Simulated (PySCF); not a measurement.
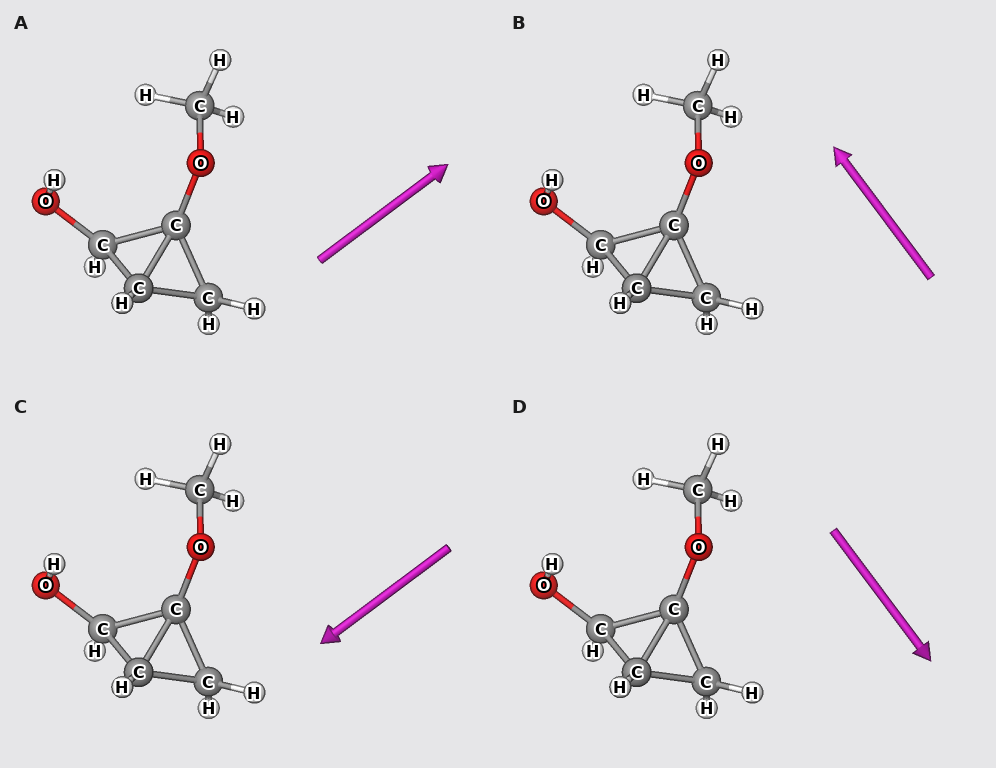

The same molecule four times, each with an arrow. Geometry: an image of a reaction path computed with GFN2-xTB, not a minimum. Properties computed with PBE0/pcSseg-1, gas phase (PySCF 2.14.0).

Which arrow points along the dipole moment, from the negative to the positive end?

Answer. A. The dipole moment is 1.03 D.

Time and hardware: the PBE0/pcSseg-1 NMR shielding run behind this (15 atoms in its input) took 15 s on one thread of Intel Xeon Platinum 8488C, with a peak memory of 0.8 GiB. The host was shared with other jobs, which can slow a run.
